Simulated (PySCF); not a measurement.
Energy and gradient calculation, with input and output: SnH3Cl

System: SnH3Cl.
Method: HF/def2-TZVP, RHF, core potentials def2-svp (PySCF 2.14.0).

The geometry comes from this level: PBE0-D4/def2-TZVP. Figures and captions count atoms from 1; the log counts them from 0 in places.

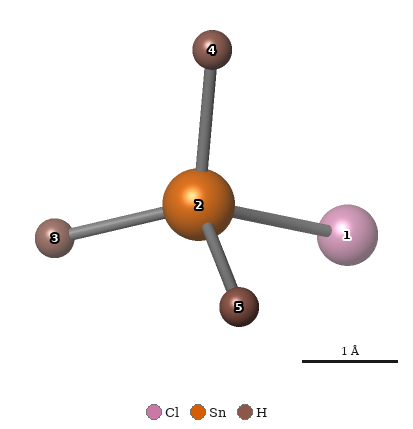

Fig. 1: The structure (ball-and-stick view, seen at a tilt; atoms are numbered from 1 in the order of the input). Sticks mark near contacts.

Input file (run.py)
```python
# [Cl][SnH3]
from pyscf import gto, scf

molecule = gto.M(
    atom='''
Cl    -3.475962     0.628145     1.946229
Sn     0.319175    -0.084093    -0.184248
H     -0.227712     0.685782    -3.254864
H      0.987760    -3.201574     0.209949
H      2.491037     1.832845     1.204511
''',
    verbose=3,
    ecp={'Sn': 'def2-svp'},
    spin=0,
    unit='bohr',
    max_memory=1860,
    charge=0,
    basis='def2-tzvp',
)

mf = scf.RHF(molecule)
mf.conv_tol = 1e-10
mf.kernel()
if not mf.converged:
    mf = mf.newton().run(mf.mo_coeff, mf.mo_occ)

energy = mf.e_tot
print('E(%s) = %.9f' % ('HF', energy))
grad = mf.nuc_grad_method().kernel()
mf.analyze()
```

Hardware: 1 thread of Intel Xeon @ 2.50GHz (Skylake/Cascade Lake), 189 GiB of memory available, shared host.

Run as:
```bash
OMP_NUM_THREADS=1 python run.py
```

The program's output
```
converged SCF energy = -674.635666621598
E(HF) = -674.635666622
--------------- RHF gradients ---------------
         x                y                z
0 Cl     0.0019450289    -0.0003660862    -0.0010926994
1 Sn    -0.0013288129     0.0002683525     0.0007484237
2 H    -0.0005935075     0.0003081349    -0.0006663931
3 H    -0.0002316394    -0.0008562401     0.0003600818
4 H     0.0002089310     0.0006458389     0.0006505869
----------------------------------------------
**** MO energy ****
MO #1   energy= -104.807417080883  occ= 2
MO #2   energy= -10.5362645993298  occ= 2
MO #3   energy= -8.00287549202373  occ= 2
MO #4   energy= -8.00189551897957  occ= 2
MO #5   energy= -8.00189551831051  occ= 2
MO #6   energy= -5.89443977501389  occ= 2
MO #7   energy= -4.08645437916554  occ= 2
MO #8   energy= -4.08258311247827  occ= 2
MO #9   energy= -4.08258296857815  occ= 2
MO #10  energy= -1.3587731344162   occ= 2
MO #11  energy= -1.35282015998959  occ= 2
MO #12  energy= -1.35281951301139  occ= 2
MO #13  energy= -1.34648202574032  occ= 2
MO #14  energy= -1.34648181064512  occ= 2
MO #15  energy= -1.05815202907783  occ= 2
MO #16  energy= -0.686403494702844 occ= 2
MO #17  energy= -0.491181346086648 occ= 2
MO #18  energy= -0.491175123923661 occ= 2
MO #19  energy= -0.482760883614569 occ= 2
MO #20  energy= -0.434809122051627 occ= 2
MO #21  energy= -0.43480563143704  occ= 2
MO #22  energy= 0.0683052703071095 occ= 0
MO #23  energy= 0.113413087348011  occ= 0
MO #24  energy= 0.113416927009939  occ= 0
MO #25  energy= 0.126289721226064  occ= 0
MO #26  energy= 0.183566323028212  occ= 0
MO #27  energy= 0.183570343357859  occ= 0
MO #28  energy= 0.213746878369909  occ= 0
MO #29  energy= 0.276314869016393  occ= 0
MO #30  energy= 0.289264474142488  occ= 0
MO #31  energy= 0.289267262295559  occ= 0
MO #32  energy= 0.382372237739573  occ= 0
MO #33  energy= 0.382372905271576  occ= 0
MO #34  energy= 0.387119641087929  occ= 0
MO #35  energy= 0.479006643494089  occ= 0
MO #36  energy= 0.526213632647653  occ= 0
MO #37  energy= 0.526218330636455  occ= 0
MO #38  energy= 0.555989203743323  occ= 0
MO #39  energy= 0.555992493240182  occ= 0
MO #40  energy= 0.569701975858031  occ= 0
MO #41  energy= 0.662811714796226  occ= 0
MO #42  energy= 0.66281282192755   occ= 0
MO #43  energy= 0.697342369315434  occ= 0
MO #44  energy= 0.738664219802069  occ= 0
MO #45  energy= 0.738670659044632  occ= 0
MO #46  energy= 0.838441066087791  occ= 0
MO #47  energy= 0.868108057724329  occ= 0
MO #48  energy= 0.868108576561303  occ= 0
MO #49  energy= 0.941325417085671  occ= 0
MO #50  energy= 0.985303381262017  occ= 0
MO #51  energy= 0.985308949440302  occ= 0
MO #52  energy= 1.07803660700571   occ= 0
MO #53  energy= 1.15222102928398   occ= 0
MO #54  energy= 1.16531598471453   occ= 0
MO #55  energy= 1.1653186047943    occ= 0
MO #56  energy= 1.2344550038561    occ= 0
MO #57  energy= 1.31500343580725   occ= 0
MO #58  energy= 1.31500638750014   occ= 0
MO #59  energy= 1.39182019253517   occ= 0
MO #60  energy= 1.39183354065289   occ= 0
MO #61  energy= 1.55173885903741   occ= 0
MO #62  energy= 1.89306988562958   occ= 0
MO #63  energy= 1.89308120703773   occ= 0
MO #64  energy= 1.90447067670158   occ= 0
MO #65  energy= 1.97112323531466   occ= 0
MO #66  energy= 1.97114511999739   occ= 0
MO #67  energy= 2.0381958760331    occ= 0
MO #68  energy= 2.13674337121829   occ= 0
MO #69  energy= 2.13674436030399   occ= 0
MO #70  energy= 2.21628775775008   occ= 0
MO #71  energy= 2.21854378662122   occ= 0
MO #72  energy= 2.21854617959399   occ= 0
MO #73  energy= 2.32810279765975   occ= 0
MO #74  energy= 2.39017905455477   occ= 0
MO #75  energy= 2.39018598735746   occ= 0
MO #76  energy= 2.41909985365809   occ= 0
MO #77  energy= 2.41910736911195   occ= 0
MO #78  energy= 2.42803058297893   occ= 0
MO #79  energy= 2.43263800283817   occ= 0
MO #80  energy= 2.51245727506934   occ= 0
MO #81  energy= 2.54205786631953   occ= 0
MO #82  energy= 2.55405503366367   occ= 0
MO #83  energy= 2.55408138003453   occ= 0
MO #84  energy= 2.59476558969041   occ= 0
MO #85  energy= 2.59476656767362   occ= 0
MO #86  energy= 2.69583035919817   occ= 0
MO #87  energy= 2.69584029260349   occ= 0
MO #88  energy= 2.69695907502426   occ= 0
MO #89  energy= 2.80598585243966   occ= 0
MO #90  energy= 2.85417601877001   occ= 0
MO #91  energy= 2.85417879149479   occ= 0
MO #92  energy= 2.96258665954422   occ= 0
MO #93  energy= 3.0965944627075    occ= 0
MO #94  energy= 3.0966200412042    occ= 0
MO #95  energy= 3.15326497950267   occ= 0
MO #96  energy= 4.03467031672952   occ= 0
MO #97  energy= 11.5139319545215   occ= 0
MO #98  energy= 11.5139327766976   occ= 0
MO #99  energy= 11.6871419501451   occ= 0
MO #100 energy= 25.6689437619292   occ= 0
MO #101 energy= 37.0384328983612   occ= 0
MO #102 energy= 37.4858633446455   occ= 0
MO #103 energy= 37.4964399834706   occ= 0
MO #104 energy= 37.4964711234719   occ= 0
MO #105 energy= 114.083603052083   occ= 0
 ** Mulliken atomic charges  **
charge of    0Cl =     -0.82563
charge of    1Sn =      2.65879
charge of    2H =     -0.62834
charge of    3H =     -0.60961
charge of    4H =     -0.59521
Dipole moment(X, Y, Z, Debye):  2.33489, -0.43800, -1.31065
```

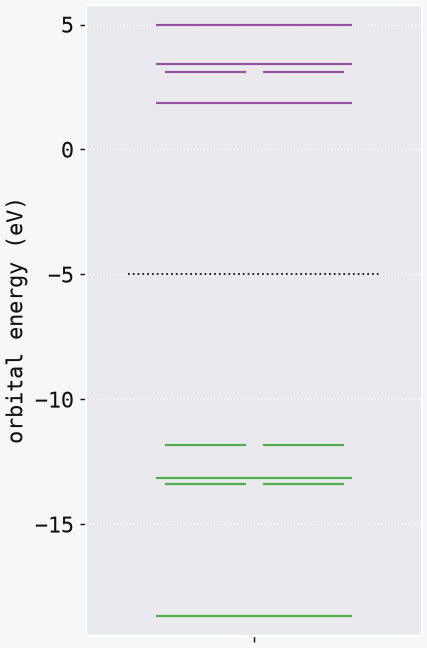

Fig. 2: Orbital energies near the frontier; the dotted line parts filled from empty levels, and levels within 0.02 eV of each other stand side by side. Highest filled −11.83 eV, lowest empty 1.86 eV, 13.69 eV apart.

Summary

- outcome: converged
- total energy: −674.635667 hartree
- basis functions: 105
- largest force: 0.116 eV/Å
- HOMO: −11.83 eV
- LUMO: 1.86 eV
- dipole moment: 2.71 D
- wall time: 32 s
- peak memory: 0.24 GiB
